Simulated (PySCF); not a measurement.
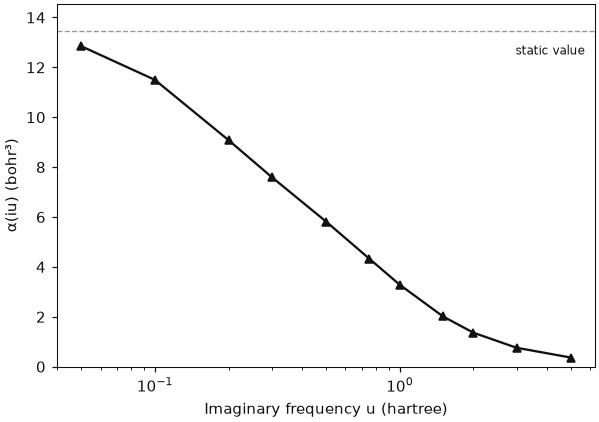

Dipole polarisability at imaginary frequency of Kr²⁺ ([Ar] 3d¹⁰ 4s² 4p³ 4d). Coupled response at the wB97M-V level; PySCF, def2-QZVPPD, non-relativistic, unrestricted single determinants, no spin-orbit coupling.

Q: Give the static polarisability, its fall-off and C₆.

A: The static dipole polarisability is 13.5 bohr³; α(iu) falls to half of it near u = 0.38 hartree. The Casimir–Polder integral gives C₆ = 56.5 hartree bohr⁶ for two such species.
